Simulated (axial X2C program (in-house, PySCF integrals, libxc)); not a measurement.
# Relativistic diatomic calculation, with input and output: AgS⁻

System: AgS⁻. The reference is closed-shell AgS⁻; the roots are vertical excitation energies. The distance is the PBE0 minimum at charge −1.
Method: EOM-EE-CCSD, two-component X2C with atomic mean-field Coulomb and Gaunt terms, Ag dyall-acv3z, S dyall-av3z (cores contracted) (axial X2C program (in-house, PySCF integrals, libxc)).

**The input**
```
{"zs": [47, 16], "q": -1, "bas": ["dyall-acv3z", "dyall-av3z"], "r0": 2.33, "eom": "ee", "thr": -2.0, "nmax": 88}
```

The line is the task of a batch: nuclear charges, charge, bases, a first guess of the distance and further settings. This report covers the levels named above. The log is that of the reference distance 2.257 Å.

Hardware: 1 thread of Arm Neoverse V2, 240 GiB of memory available, shared host.

The run was one of a batch that the task file lists, launched with:
```bash
python <driver script> task.json out
```

**The program's output**
```
two-component X2C + atomic mean field  HF
basis functions 221  fitting functions 1017  grid points 5082
iter        total energy     max residual
   1      -5709.217412826     4.89e-01
   2      -5709.247475271     7.85e-03
   3      -5709.248791619     1.83e-02
   4      -5709.249177623     6.93e-03
   5      -5709.249310030     1.19e-03
   6      -5709.249369777     2.52e-03
   7      -5709.249374315     5.64e-04
   8      -5709.249375988     3.57e-05
   9      -5709.249376103     5.57e-05
  10      -5709.249376140     2.95e-05
  11      -5709.249376154     7.71e-06
  12      -5709.249376159     1.23e-05
  13      -5709.249376161     5.11e-06
  14      -5709.249376161     9.66e-07
converged
one-electron -8240.65641729  Coulomb 2531.37108616  exact exchange -173.39128253  xc functional 0.00000000  nuclear repulsion 176.31425016  atomic mean-field constant -2.88701266
correlated 18  virtual 294  natural virtual 84  E(MP2) -0.645765968  MP2 remainder -0.134910133
iter   CCSD correlation   residual
   1     -0.469689118   2.12e-01
   2     -0.482059050   1.26e-01
   3     -0.486972300   4.52e-02
   4     -0.487553358   2.61e-02
   5     -0.487454230   1.31e-02
   6     -0.487561302   7.91e-03
   7     -0.487641999   4.37e-03
   8     -0.487604991   2.46e-03
   9     -0.487646214   1.41e-03
  10     -0.487663045   7.42e-04
  11     -0.487666063   4.03e-04
  12     -0.487669171   2.79e-04
  13     -0.487670886   2.12e-04
  14     -0.487671698   1.69e-04
  15     -0.487671960   1.36e-04
  16     -0.487671709   9.90e-05
  17     -0.487671392   6.53e-05
  18     -0.487671465   3.84e-05
  19     -0.487671321   2.24e-05
  20     -0.487671382   1.52e-05
  21     -0.487671440   8.82e-06
  22     -0.487671477   5.59e-06
  23     -0.487671531   3.87e-06
  24     -0.487671570   2.52e-06
  25     -0.487671592   1.83e-06
  26     -0.487671605   1.34e-06
(T) -0.014733232025908531  T1 0.0505  D1 0.1379  max T2 0.058
EOM-EE-CCSD roots
2*Omega      energy/Eh   energy/eV  one-particle weight
    0       0.03293484      0.8962      0.919
    0       0.03295312      0.8967      0.919
    0       0.05925250      1.6123      0.950
    0       0.07758182      2.1111      0.918
    0       0.07813179      2.1261      0.916
    2       0.03149447      0.8570      0.919
    2       0.03999514      1.0883      0.905
    2       0.05924840      1.6122      0.950
    2       0.07690210      2.0926      0.918
    4       0.03042549      0.8279      0.919
    4       0.07726207      2.1024      0.917
    4       0.07769425      2.1142      0.917
    6       0.07787677      2.1191      0.918
```

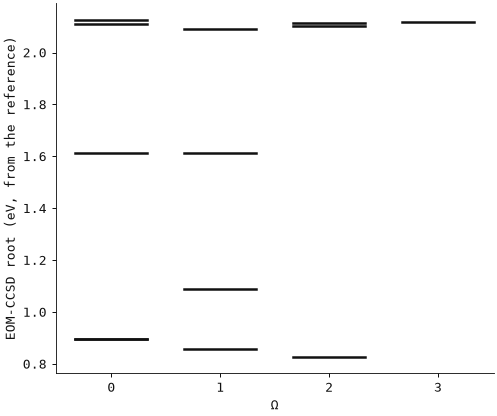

Fig. 1: EOM-CCSD roots by Ω at 2.26 Å. The lowest has Ω = 2 and lies at 0.828 eV, with one-particle weight 0.92.

**Summary**

- outcome: converged
- HF energy of the reference AgS⁻: −5709.24938 hartree
- MP2 energy of the reference AgS⁻: −5709.89514 hartree
- CCSD energy of the reference AgS⁻ (with the MP2 share of the virtual spinors left out of the coupled-cluster step): −5709.87196 hartree
- CCSD(T) energy of the reference AgS⁻: −5709.88669 hartree
- T1 diagnostic (spinor form; for a closed shell √2 times the usual value): 0.051
- wall time: 1.8 min
- peak memory: 1.1 GiB
